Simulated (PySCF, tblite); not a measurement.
# C4H15Ge2N: geometry, infrared bands and NMR shifts

Wanted: the infrared bands and NMR shifts of C4H15Ge2N (`[CH3][GeH2][GeH2][CH2]CCN`), by calculation.

Programs: tblite 0.8.0 and PySCF 2.14.0, with density-fitted response routines of our own. Each step states its level of theory. These are calculated values for one molecule in the gas phase, unless marked as measured. Atoms are numbered from 0 throughout.

**1. Starting geometry**

22 atoms, charge 0, multiplicity 1; geometry from: force field or distance geometry start.

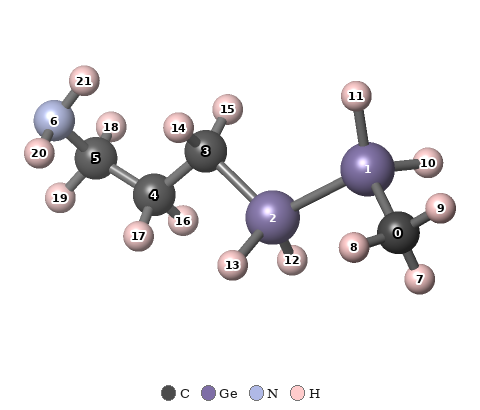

As it starts; carbon dark grey, germanium purple, nitrogen light blue, hydrogen pink, atoms numbered.

**2. Relaxing the molecule with GFN2-xTB**

Job settings and geometry (Å):

```
{"job": {"kind": "relax", "xc": "GFN2-xTB", "basis": "xTB"}, "charge": 0, "multiplicity": 1}
C     -4.179000     0.755500    -0.199600
Ge    -2.837600    -0.477600     0.464100
Ge    -0.822900    -0.084700    -0.693800
C      0.779000    -0.403600     0.354400
C      1.891400    -0.167200    -0.635900
C      3.263000    -0.342800    -0.127000
N      3.611100     0.534800     0.974000
H     -4.427200     0.500400    -1.251700
H     -3.760000     1.769500    -0.167600
H     -5.097800     0.609900     0.393500
H     -3.345000    -1.919500     0.097000
H     -2.722300    -0.458800     2.006900
H     -0.668400    -0.944500    -1.966400
H     -0.733400     1.407900    -1.126700
H      0.874700     0.389400     1.159100
H      0.804700    -1.386600     0.846700
H      1.737600    -0.921300    -1.462200
H      1.704100     0.847600    -1.085000
H      3.507500    -1.404100     0.080700
H      3.975700    -0.059200    -0.956900
H      3.414300     1.512700     0.698800
H      3.020100     0.261700     1.795200
```

Started as:

```bash
> OMP_NUM_THREADS=1 python probes_run.py task.json out
```

The driver reads the jobs from task.json and runs them one after another.

Standard output:

```text
step      E/eV     max force
  0    -624.30154    2.474
  1    -624.52129    0.710
  2    -624.57755    0.435
  3    -624.63237    0.444
  4    -624.65713    0.439
  5    -624.67570    0.345
  6    -624.68968    0.381
  7    -624.70763    0.382
  8    -624.72379    0.433
  9    -624.73705    0.332
 10    -624.74725    0.205
 11    -624.75594    0.193
 12    -624.76453    0.312
 13    -624.77383    0.343
 14    -624.78177    0.235
 15    -624.78753    0.148
 16    -624.79212    0.144
 17    -624.79649    0.158
 18    -624.80095    0.139
 19    -624.80484    0.120
 20    -624.80784    0.106
 21    -624.81052    0.121
 22    -624.81322    0.106
 23    -624.81542    0.098
 24    -624.81683    0.071
 25    -624.81774    0.057
 26    -624.81851    0.060
 27    -624.81927    0.059
 28    -624.81997    0.059
 29    -624.82060    0.076
 30    -624.82118    0.069
 31    -624.82176    0.055
 32    -624.82242    0.066
 33    -624.82321    0.083
 34    -624.82408    0.078
 35    -624.82493    0.061
 36    -624.82580    0.062
 37    -624.82687    0.076
 38    -624.82827    0.115
 39    -624.82980    0.124
 40    -624.83104    0.094
 41    -624.83194    0.067
 42    -624.83286    0.095
 43    -624.83405    0.102
 44    -624.83526    0.089
 45    -624.83607    0.049
 46    -624.83652    0.047
 47    -624.83685    0.047
 48    -624.83727    0.051
 49    -624.83785    0.048
 50    -624.83851    0.049
 51    -624.83914    0.059
 52    -624.83969    0.059
 53    -624.84012    0.051
 54    -624.84041    0.034
 55    -624.84069    0.035
 56    -624.84098    0.033
 57    -624.84121    0.030
 58    -624.84140    0.025
 59    -624.84155    0.023
 60    -624.84167    0.029
 61    -624.84178    0.028
 62    -624.84189    0.019
 63    -624.84198    0.019
 64    -624.84207    0.018
 65    -624.84216    0.023
 66    -624.84225    0.021
 67    -624.84234    0.024
 68    -624.84243    0.022
 69    -624.84253    0.027
 70    -624.84262    0.027
 71    -624.84270    0.024
 72    -624.84278    0.018
 73    -624.84285    0.016
 74    -624.84290    0.015
 75    -624.84294    0.013
 76    -624.84297    0.013
 77    -624.84301    0.016
 78    -624.84306    0.020
 79    -624.84311    0.020
 80    -624.84316    0.023
 81    -624.84320    0.019
 82    -624.84324    0.017
 83    -624.84329    0.019
 84    -624.84335    0.022
 85    -624.84341    0.022
 86    -624.84346    0.021
 87    -624.84352    0.025
 88    -624.84358    0.029
 89    -624.84366    0.030
 90    -624.84372    0.023
 91    -624.84377    0.017
 92    -624.84382    0.016
 93    -624.84389    0.024
 94    -624.84396    0.026
 95    -624.84403    0.018
 96    -624.84408    0.015
 97    -624.84411    0.014
 98    -624.84414    0.012
 99    -624.84416    0.009
```

Step by step: (not every step is listed)

```csv
step,energy from step 0 (eV),largest force (eV/Å)
0,0.0000,2.4744
1,-0.2197,0.7100
2,-0.2760,0.4347
3,-0.3308,0.4439
4,-0.3556,0.4390
5,-0.3742,0.3451
6,-0.3881,0.3812
7,-0.4061,0.3820
8,-0.4222,0.4325
16,-0.4906,0.1437
24,-0.5153,0.0708
32,-0.5209,0.0661
40,-0.5295,0.0942
48,-0.5357,0.0514
56,-0.5394,0.0329
64,-0.5405,0.0183
72,-0.5412,0.0181
80,-0.5416,0.0229
88,-0.5420,0.0288
94,-0.5424,0.0265
95,-0.5425,0.0180
96,-0.5425,0.0147
97,-0.5426,0.0141
98,-0.5426,0.0120
99,-0.5426,0.0092
```

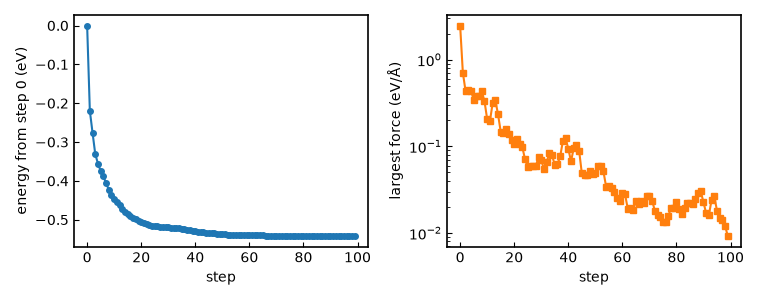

Energy and largest force along the relaxation.

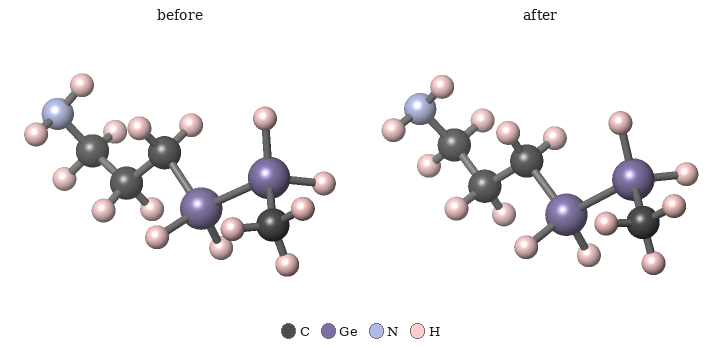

Before and after, at one scale.

Distances of close pairs at the start and the end, largest changes first:

| bond | before (Å) | after (Å) | change (Å) |
| --- | --- | --- | --- |
| C4–C5 | 1.473 | 1.538 | +0.064 |
| Ge1–H10 | 1.572 | 1.510 | -0.062 |
| Ge1–Ge2 | 2.357 | 2.400 | +0.043 |
| Ge2–C3 | 1.941 | 1.983 | +0.042 |
| Ge2–H13 | 1.557 | 1.515 | -0.041 |
| C3–H14 | 1.134 | 1.093 | -0.041 |
| C4–H16 | 1.129 | 1.093 | -0.036 |
| C5–H19 | 1.130 | 1.094 | -0.036 |

The final coordinates are the input of the step that follows.

**3. Harmonic vibrations with GFN2-xTB**

Job settings and geometry (Å):

```
{"job": {"kind": "ir", "xc": "GFN2-xTB", "basis": "xTB"}, "charge": 0, "multiplicity": 1}
C     -4.368289     0.710812    -0.099820
Ge    -2.878481    -0.461628     0.434521
Ge    -0.880386    -0.084646    -0.840759
C      0.819139    -0.396999     0.131025
C      2.040695    -0.130124    -0.738701
C      3.364077    -0.386498     0.001615
N      3.659015     0.524589     1.090951
H     -4.599383     0.573189    -1.153171
H     -4.103965     1.754471     0.052053
H     -5.263248     0.496478     0.477490
H     -3.333559    -1.898750     0.347151
H     -2.624143    -0.270094     1.913680
H     -0.847724    -0.912007    -2.105912
H     -0.854030     1.331998    -1.378198
H      0.835464     0.244795     1.015402
H      0.841386    -1.429006     0.489453
H      2.002320    -0.772865    -1.621754
H      2.020654     0.907241    -1.087784
H      3.359238    -1.399932     0.412824
H      4.190283    -0.314917    -0.711904
H      3.658294     1.482424     0.754583
H      2.952233     0.450853     1.814834
```

Standard output:

```text
mode    cm-1     km/mol
  1       6.6      0.42
  2      29.7      0.04
  3      43.7      0.56
  4      60.8      2.22
  5     108.7      0.79
  6     114.6      0.21
  7     122.5      1.47
  8     175.8      0.19
  9     232.5     11.99
 10     267.3      2.43
 11     300.7     28.20
 12     329.2     38.12
 13     364.0      6.10
 14     440.2     19.66
 15     544.6      2.81
 16     573.5    598.91
 17     585.2     29.06
 18     606.8     85.94
 19     638.0     16.04
 20     689.2    132.77
 21     737.4     54.67
 22     801.3    312.91
 23     821.8     88.99
 24     850.7    143.60
 25     854.3    179.29
 26     876.4     22.04
 27     900.6     16.39
 28     939.1     94.72
 29     998.9    162.55
 30    1037.9      7.27
 31    1095.2     11.80
 32    1120.5      8.45
 33    1177.5     27.02
 34    1224.2      4.15
 35    1269.0      2.21
 36    1321.4      1.97
 37    1323.0      2.63
 38    1327.5     29.09
 39    1336.9      2.11
 40    1457.2      0.79
 41    1458.7      0.19
 42    1460.0      0.23
 43    1479.2      0.81
 44    1483.9      0.03
 45    1572.8     21.88
 46    1857.0     27.56
 47    1888.8    711.92
 48    1932.4    111.91
 49    1950.8   1041.04
 50    2930.9     15.60
 51    2940.2     54.13
 52    2948.4     13.58
 53    2952.9     65.70
 54    2961.8     54.36
 55    2965.3     76.01
 56    3009.6     28.00
 57    3012.2     16.76
 58    3019.1     22.10
 59    3381.7     11.96
 60    3413.9      9.96
```

Which atoms move in the most intense modes:

```csv
cm⁻¹,km/mol,atoms
574,598.9,"H11 32 %, H13 23 %, C0 11 %"
689,132.8,"H13 26 %, H12 24 %, C3 13 %"
801,312.9,"H9 33 %, C0 13 %, H8 12 %"
851,143.6,"H19 13 %, H11 11 %, H10 10 %"
854,179.3,"H10 18 %, H11 18 %, H13 11 %"
999,162.6,"H21 25 %, C4 12 %, C3 12 %, C5 12 %"
1889,711.9,"H11 44 %, H10 24 %, H13 20 %, H12 10 %"
1951,1041.0,"H10 48 %, H11 26 %, H12 16 %"
```

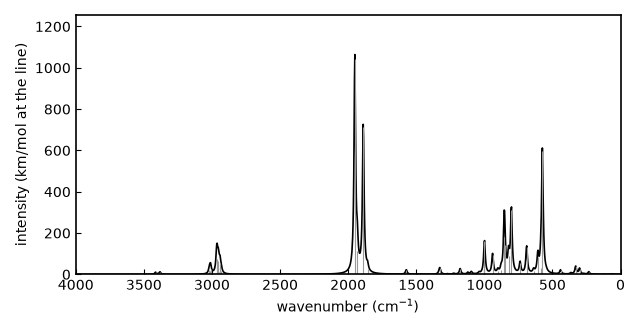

The infrared spectrum from these modes, unscaled. Lines are broadened to a width of 14 cm⁻¹ (Lorentzian).

**4. Shielding tensors: PBE0/pcSseg-1**

The job, as its differences from that of step 3:

```diff
@@ -1,2 +1,2 @@
-{"job": {"kind": "ir", "xc": "GFN2-xTB", "basis": "xTB"}, "charge": 0, "multiplicity": 1}
+{"job": {"kind": "nmr", "xc": "PBE0", "basis": "pcSseg-1"}, "charge": 0, "multiplicity": 1}
 C     -4.368289     0.710812    -0.099820
```

With the program's defaults for keys left out, this is: GIAO PBE0/pcSseg-1 NMR shielding, non-relativistic, gas phase.

Standard output:

```text
coarse grid: 77752 points
cycle   1  E = -4368.8322552775  dE = -9.907e-01  |g| = 1.253e+00  |ddm| = 4.146e+00
cycle   2  E = -4368.7705346730  dE =  6.172e-02  |g| = 1.284e+00  |ddm| = 1.335e+00
cycle   3  E = -4368.9576010326  dE = -1.871e-01  |g| = 1.352e-01  |ddm| = 8.796e-01
cycle   4  E = -4368.9611767311  dE = -3.576e-03  |g| = 3.618e-02  |ddm| = 1.493e-01
cycle   5  E = -4368.9614874733  dE = -3.107e-04  |g| = 7.119e-03  |ddm| = 3.636e-02
cycle   6  E = -4368.9614981216  dE = -1.065e-05  |g| = 1.799e-03  |ddm| = 8.290e-03
cycle   7  E = -4368.9614989743  dE = -8.527e-07  |g| = 5.627e-04  |ddm| = 2.211e-03
final grid: 162480 points
cycle   8  E = -4368.9613676599  dE = -6.938e-08  |g| = 7.515e-04  |ddm| = 2.597e-03
cycle   9  E = -4368.9613675428  dE =  1.171e-07  |g| = 1.025e-03  |ddm| = 1.488e-03
cycle  10  E = -4368.9613677935  dE = -2.507e-07  |g| = 4.338e-05  |ddm| = 8.646e-04
cycle  11  E = -4368.9613677939  dE = -4.420e-10  |g| = 1.217e-05  |ddm| = 4.986e-05
converged SCF energy = -4368.9613677939

GIAO shielding tensors (ppm)
atom      isotropic    diamagn.    paramagn.     s11        s22        s33       span
  0 C      193.839     249.849     -56.010    189.743    192.739    199.035      9.291
  1 Ge    1577.235    2757.727   -1180.492   1505.755   1538.288   1687.662    181.907
  2 Ge    1550.597    2757.706   -1207.109   1457.974   1492.691   1701.126    243.152
  3 C      174.990     255.279     -80.289    156.779    177.252    190.939     34.160
  4 C      147.956     248.684    -100.728    134.319    140.128    169.423     35.104
  5 C      136.417     244.304    -107.886    116.157    141.490    151.605     35.448
  6 N      233.862     320.023     -86.161    197.782    229.270    274.534     76.753
  7 H       31.423      29.162       2.261     25.707     29.062     39.499     13.792
  8 H       31.405      30.842       0.563     25.642     29.192     39.381     13.739
  9 H       31.227      26.336       4.891     25.181     27.610     40.891     15.710
 10 H       27.937      30.598      -2.661     20.766     23.063     39.983     19.216
 11 H       28.029      31.107      -3.078     20.729     23.826     39.533     18.804
 12 H       28.001      31.745      -3.744     20.685     23.926     39.392     18.707
 13 H       28.150      32.308      -4.157     20.770     24.626     39.055     18.285
 14 H       30.484      36.012      -5.528     23.598     31.846     36.008     12.410
 15 H       31.273      34.977      -3.704     24.912     31.755     37.151     12.239
 16 H       30.123      32.890      -2.767     24.124     31.606     34.640     10.516
 17 H       30.681      33.581      -2.899     25.239     31.385     35.420     10.180
 18 H       29.341      28.932       0.409     24.205     29.236     34.581     10.376
 19 H       28.557      27.401       1.156     22.494     28.282     34.895     12.401
 20 H       31.903      32.377      -0.473     26.069     28.267     41.373     15.303
 21 H       30.436      33.902      -3.466     23.287     30.040     37.982     14.695
```

Wall time 62 s (1 thread of Arm Neoverse V2, shared host); peak memory 1.2 GiB.

The references, computed at this level on geometries of the same kind, shield at (ppm): 1H TMS 31.72, 13C TMS 186.9, 15N NH3 267.7, 73Ge GeMe4 1331. Their shielding less the atom's gives the shift. The references are single molecules in the gas phase, so shifts against H2O, NH3, PH3, H3PO4 or CFCl3 are not on the usual liquid scales and can be off by tens of ppm. Atoms listed in one row are averaged.

| atoms | environment | σ (ppm) | δ (ppm) |
| --- | --- | --- | --- |
| C5 | sp3 CH2 bonded to N | 136.4 | 50.5 |
| C4 | sp3 CH2 | 148.0 | 39.0 |
| C3 | sp3 CH2 bonded to Ge | 175.0 | 11.9 |
| C0 | methyl carbon bonded to Ge | 193.8 | -6.9 |
| H10, H11 | hydrogen on a germanium bonded to C, Ge | 27.98 | 3.73 |
| H12, H13 | hydrogen on a germanium bonded to C, Ge | 28.08 | 3.64 |
| H18, H19 | hydrogen on an sp3 CH2 bonded to N | 28.95 | 2.77 |
| H16, H17 | hydrogen on an sp3 CH2 | 30.40 | 1.31 |
| H14, H15 | hydrogen on an sp3 CH2 bonded to Ge | 30.88 | 0.84 |
| H20, H21 | hydrogen on an amine nitrogen | 31.17 | 0.55 |
| H7, H8, H9 | hydrogen on a methyl carbon bonded to Ge | 31.35 | 0.37 |
| Ge2 | germanium bonded to C, Ge, 2 H | 1551 | -220 |
| Ge1 | germanium bonded to C, Ge, 2 H | 1577 | -246 |
| N6 | amine nitrogen | 233.9 | 33.9 |

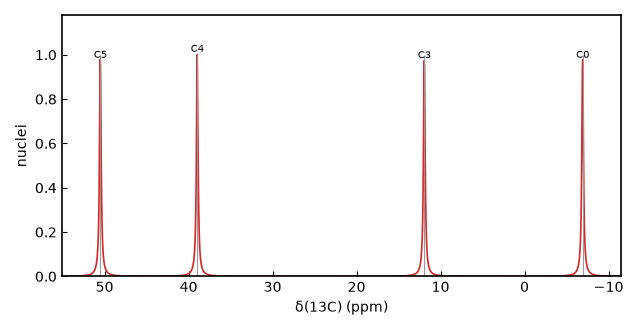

13C lines at the computed shifts, without couplings. Lines are broadened to a width of 0.23 ppm (Lorentzian).

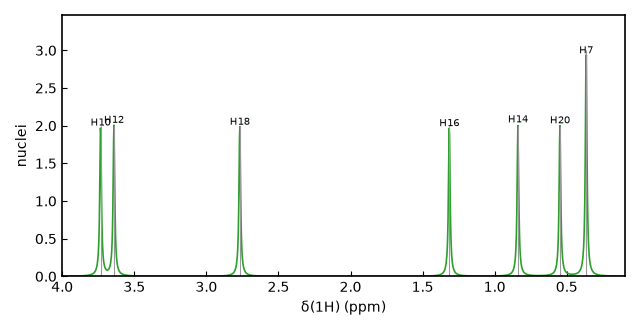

1H lines at the computed shifts, without couplings. Lines are broadened to a width of 0.01 ppm (Lorentzian).

Charges from the same density, by scheme (e):

```
atoms  Mulliken    IAO  Hirshfeld  ESP fit
   C0     -0.54  -0.66      -0.20    -0.49
  Ge1      0.14   0.37       0.24     0.44
  Ge2      0.19   0.35       0.24    -0.03
   C3     -0.51  -0.48      -0.15     0.02
   C4     -0.26  -0.27      -0.08    -0.20
   C5     -0.04  -0.14      -0.03     0.26
   N6     -0.45  -0.57      -0.24    -0.98
```

ESP fit charges:

C0 -0.49; Ge1 0.44; Ge2 -0.03; C3 0.02; C4 -0.20; C5 0.26; N6 -0.98; H7 0.12; H8 0.12; H9 0.13; H10 -0.13; H11 -0.13; H12 -0.04; H13 -0.04; H14 0.00; H15 0.03; H16 0.04; H17 0.07; H18 0.03; H19 0.03; H20 0.37; H21 0.37

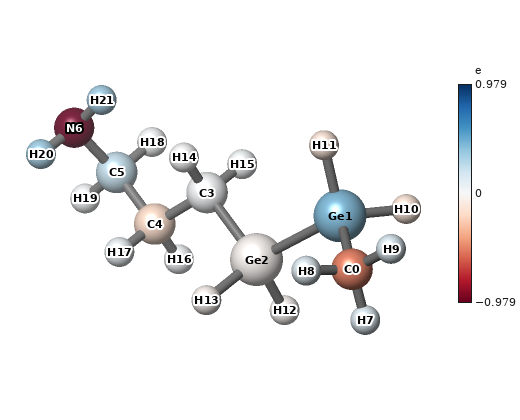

ESP fit charges, as colours on the atoms.

Mayer bond orders: C0–Ge1 1.00, Ge1–Ge2 0.94, Ge2–C3 0.94, C3–C4 1.00, C4–C5 1.02, C5–N6 1.04.

Orbitals, density, ELF and potential are computed afterwards from the orbital file.

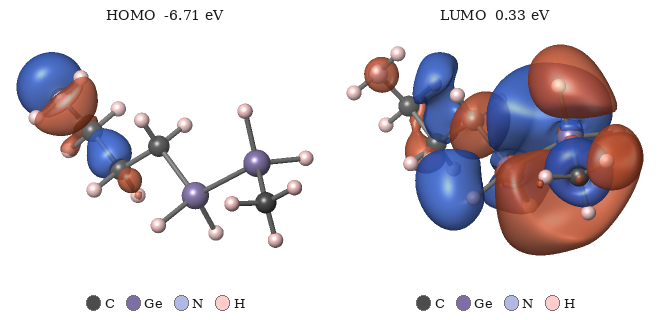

Frontier orbitals at PBE0/pcSseg-1; each surface holds 70 % of the orbital's density, blue and red mark the sign.

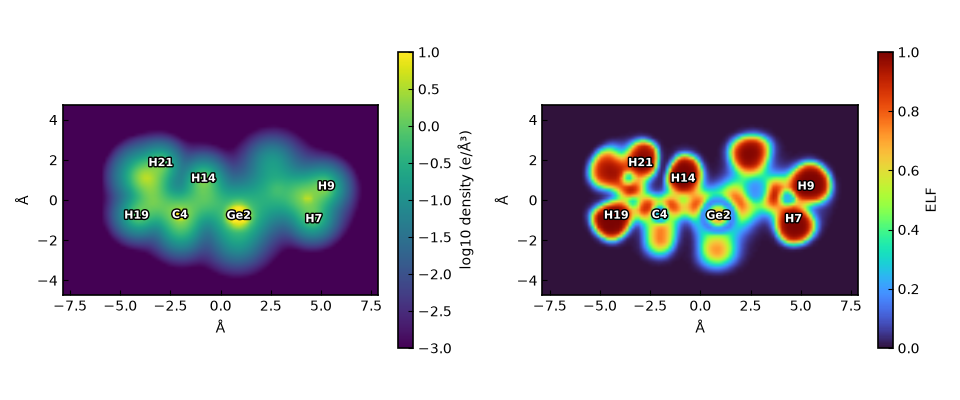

Density (left) and ELF (right) in a plane through or near 7 of the atoms.

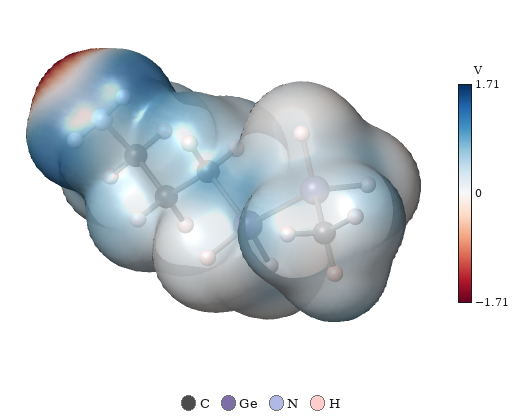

The potential that a unit positive charge feels on the 0.002 e/bohr³ surface, from -1.71 V near N6 to 1.18 V near H20.

**5. Results**

```
                                                              quantity                                         value
                             strongest single infrared mode (GFN2-xTB)                        1951 cm⁻¹, 1041 km/mol
                                          zero-point energy (GFN2-xTB)                                109.1 kcal/mol
                                13C shifts against TMS (PBE0/pcSseg-1)                    50.5, 39.0, 11.9, -6.9 ppm
1H shifts against TMS (PBE0/pcSseg-1, means over atoms taken as alike)  3.73, 3.64, 2.77, 1.31, 0.84, 0.55, 0.37 ppm
                             73Ge shifts against GeMe4 (PBE0/pcSseg-1)                                -220, -246 ppm
                                15N shifts against NH3 (PBE0/pcSseg-1)                                      33.9 ppm
                                 surface potential, least and greatest                            -1.71 V and 1.18 V
```

The optimisation took 99 steps and gained 0.543 eV; among the close pairs (by a distance rule), C4–C5 changed most, from 1.473 to 1.538 Å. All 60 modes are real, so the xTB geometry is a minimum. The strongest single mode, at 1951 cm⁻¹, moves mainly H10 and H11. Unscaled tight-binding wavenumbers are off by several per cent, some by more. Its intensities can rank the bands wrongly. C5 (sp3 CH2 bonded to N) lies farthest downfield among carbon, at 50.5 ppm; deshielded by the electronegative neighbour. At PBE0/pcSseg-1: Shielding is most anisotropic at Ge2 (span 243 ppm, paramagnetic term -1207 ppm). Spin-orbit coupling is left out, which matters for shieldings and couplings at and beside the heavy atoms.
